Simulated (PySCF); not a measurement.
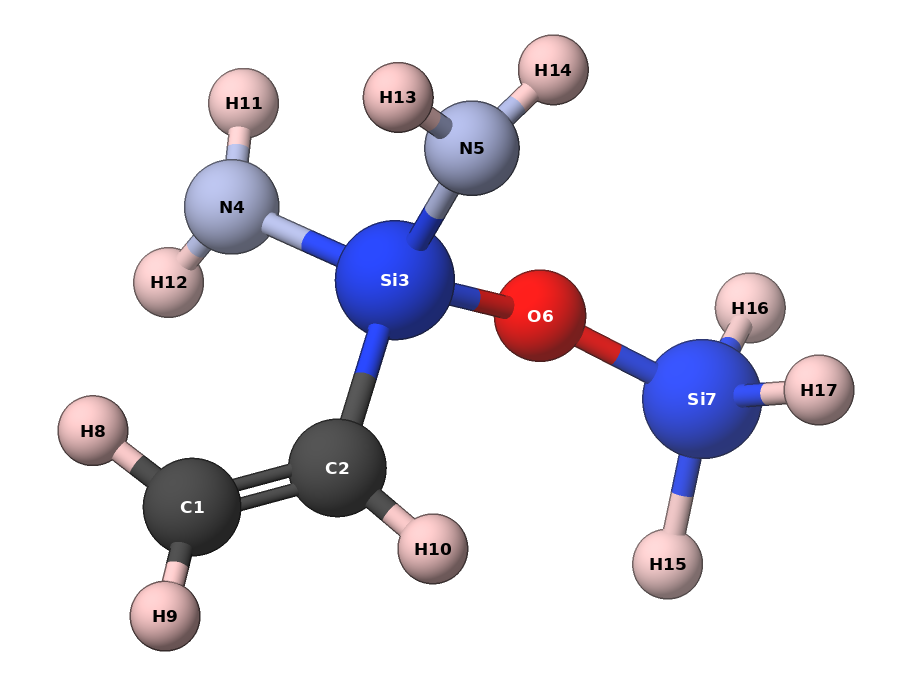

The geometry was computed by an optimisation with GFN2-xTB. No frequency run is at hand to confirm it as a minimum. Electric field gradients from the ground-state density, PBE0/pcSseg-1 (PySCF 2.14.0), non-relativistic apart from any core potentials.

Give the largest field-gradient component, the quadrupole coupling constant and the asymmetry for 14N at N4 (Q = 20.44 mb), 14N at N5 (Q = 20.44 mb), 17O at O6 (Q = −25.6 mb), 2H at H8 (Q = 2.86 mb), 2H at H9 (Q = 2.86 mb).

| atom | V_zz (a.u.) | e²qQ/h (MHz) | η |
| --- | --- | --- | --- |
| N4 | −0.920 | −4.42 | 0.36 |
| N5 | −0.931 | −4.47 | 0.34 |
| O6 | 1.068 | −6.42 | 0.08 |
| H8 | 0.332 | 0.223 | 0.03 |
| H9 | 0.330 | 0.222 | 0.03 |

The geometry is semi-empirical. Around Si such bond lengths and angles can be off by a tenth of an ångström or more and by several degrees, and values that hang on the shape move with them.

Cost: the PBE0/pcSseg-1 NMR shielding run behind this (17 atoms in its input) took 67 s of wall time on one thread of Arm Neoverse N1, with a peak memory of 0.83 GiB. The host was shared with other jobs, which can slow a run.
